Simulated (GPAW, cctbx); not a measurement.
# Spherical atoms fitted to a bonded crystal: BaBiO₃

BaBiO₃ in the cubic space group Pm3̄m, a = 4.421 Å. X-ray intensities were simulated from a PBE density from GPAW (a 550 eV cutoff and 4 × 4 × 4 k-points), with known thermal motion and noise (60,000 counts for the strongest reflection, and 1.5 % on top), and then refined in cctbx with spherical atoms, as is usual. The goodness of fit tells how far the misfit exceeds the noise, for three ranges of the data; d is the spacing of the reflecting planes.

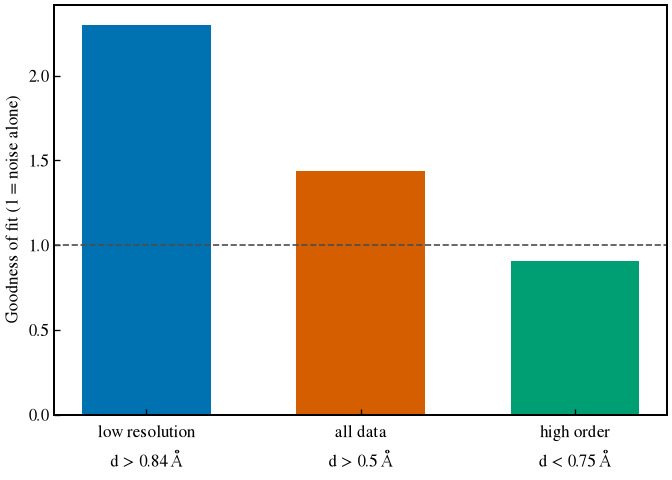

With the low-resolution data alone the goodness of fit is 2.3, with the high-order data 0.9. Electrons moved by bonding scatter mostly to low angles, and spherical atoms can't follow them there. In all three fits the displacement parameters stay within 5 % or three standard uncertainties of the true ones.

```
          data  unique reflections  goodness of fit  R1 (%)
low resolution                  30             2.30    0.30
      all data                 104             1.43    0.24
    high order                  66             0.91    0.19
```

The run says nothing on whether this crystal structure is the stable one.

Measured cost of the runs behind these results (BaBiO3), on shared hosts:

| program | run | level | atoms | k-mesh | cutoff | hardware | runs | wall time |
| --- | --- | --- | --- | --- | --- | --- | --- | --- |
| GPAW | SCF and density | PBE | 5 | 4×4×4 | 550 eV | 4 MPI ranks of Arm Neoverse V2 | 1 | 6.5 s |
| cctbx | simulated reflections | – | – | – | – | 1 thread of Arm Neoverse V2 | 1 | 0.23 s |
| cctbx | refinement | – | – | – | – | 1 thread of Arm Neoverse V2 | 3 | 0.31 to 0.36 s each |

Each time is that of one step. Some steps read the files of earlier runs, which need not all be listed here.
